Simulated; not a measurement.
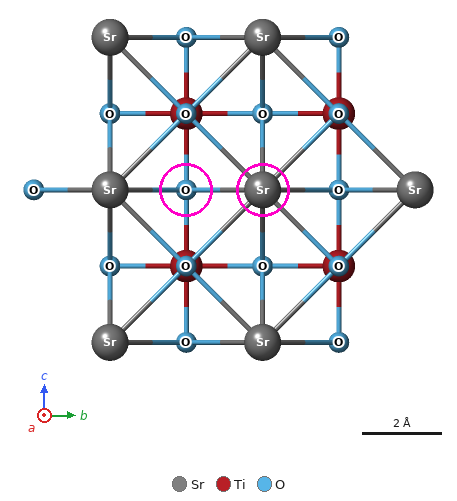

Perfect SrTiO₃. The picture is a ball-and-stick view of the atoms within 5.2 Å of one point, in a slice 5.0 Å thick across the line of sight, seen along the a axis.

All numbers below come from an electronic-structure code, DFT, PBEsol, PAW, plane waves. Set-up: plane-wave cutoff 420 eV; k-point mesh 1 × 1 × 1; mesh shifted by (0.25, 0.25, 0.25); collinear spin. Fermi-Dirac smearing of 0.01 eV. A uniform background neutralises the charged cell. The axes drawn are those of the host's conventional cell.

A strontium atom is replaced by cadmium and an oxygen atom is taken out (a vacancy), the two sites 2.8 Å apart at the ringed places, in charge state −1. The supercell has 40 sites, and the atoms are relaxed at the host's cell.

**Predict the relaxed surroundings of the defect.**

In the host the Sr atom has 12 O at 2.75 Å; the Cd atom ends with 6 O at 2.63 to 2.75 Å, 2 Ti at 2.88 Å. Around the empty O site the host had 2 Ti at 1.95 Å; after relaxation the nearest atoms are 1 Cd at 1.94 Å, 2 Ti at 2.04 to 2.05 Å. Of the host's atoms, an oxygen atom moves furthest from its site, by 0.40 Å. The Cd atom itself moves about 0.81 Å from where it was put, the exact value depending on how a shift of the host is counted. The cell's net moment is 1.00 μB.

The relaxed defect, seen from the same direction:

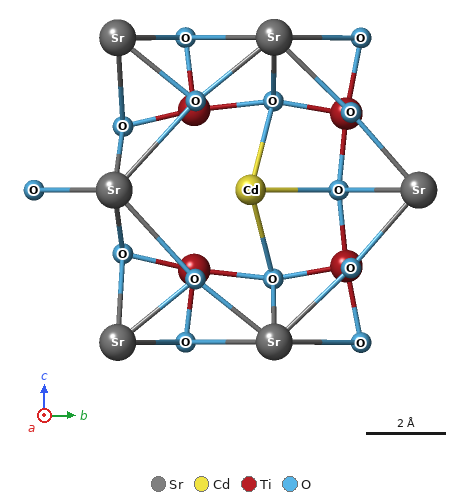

Limits of the set-up: the periodic images lie only 7.8 Å apart, so the values are limited by the cell's size; the cell is charged, on a uniform background, and energies carry no finite-size correction.

A run of the PBEsol relaxation behind this (39 atoms in its input) needed 50 s on one NVIDIA H100 GPU, with 2 threads of AMD EPYC 7R13. The command was `dft run in.yaml --threads 2 --pin off --max-ram 30400MiB --runs-dir r --events-out ev --progress --plain --backend cuda --devices 0, --max-vram 18GiB`. The machine was shared, and the program was a development build.
